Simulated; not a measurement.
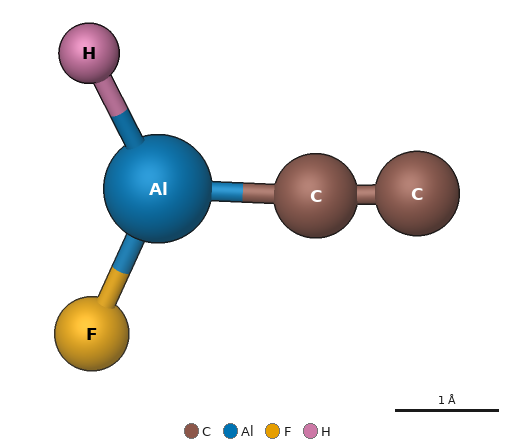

The structure as it stands in the input.

Input file:

```yaml
crystal:
  periodic: [false, false, false]
  atoms:
    - {symbol: C, position_ang: [0.675830, -1.340456, 1.279996]}
    - {symbol: C, position_ang: [0.315972, -0.684934, 0.636586]}
    - {symbol: Al, position_ang: [-0.151414, 0.397072, -0.349502]}
    - {symbol: F, position_ang: [-1.648746, -0.009357, -0.996638]}
    - {symbol: H, position_ang: [0.808358, 1.637676, -0.570442]}
basis:
  gaussian: {orbitals: def2-SVP}
magnetization: {spin_polarized: true, initial_magnetization: 1}
hamiltonian: {xc: pbe, dispersion: d4}
relax: {f_tol: 0.03, max_steps: 250}
```

Command:

```sh
dft run in.yaml --threads 2 --pin off --events-out ev --progress --plain --max-ram 4352MiB
```

What the program printed (its end):

```
mean field -11386.08694079 eV, -418.4309773071 hartree, gradient 2.7e-5 eV, S^2 0.772487; 7 other end points of the search recorded, 0 dependent functions left out
the calculation of the forces begins
reference -11386.08697613 eV, -418.4309786060 hartree; 18, 17 occupied and 47, 48 virtual orbitals, 715 factors
Total energy: -11386.16999151 eV, -418.4340293649 hartree
Atom 0 at     0.847898    -1.676956     1.602760 Å, force     0.001131    -0.016076     0.011256 eV/Å
Atom 1 at     0.391895    -0.853106     0.791855 Å, force     0.002206     0.027460    -0.016325 eV/Å
Atom 2 at    -0.196818     0.486640    -0.434982 Å, force    -0.015696    -0.016145    -0.000250 eV/Å
Atom 3 at    -1.676609     0.255321    -1.185298 Å, force     0.010675     0.003899     0.004388 eV/Å
Atom 4 at     0.633635     1.788102    -0.774335 Å, force     0.001684     0.000862     0.000932 eV/Å
Dipole moment:     0.189139     0.115538     0.040393 e Å
```

Time and hardware: the calculation behind this (5 atoms in its input) took 15 s of wall time on 2 threads of Arm Neoverse V1. The host was shared, and the program was a development build.
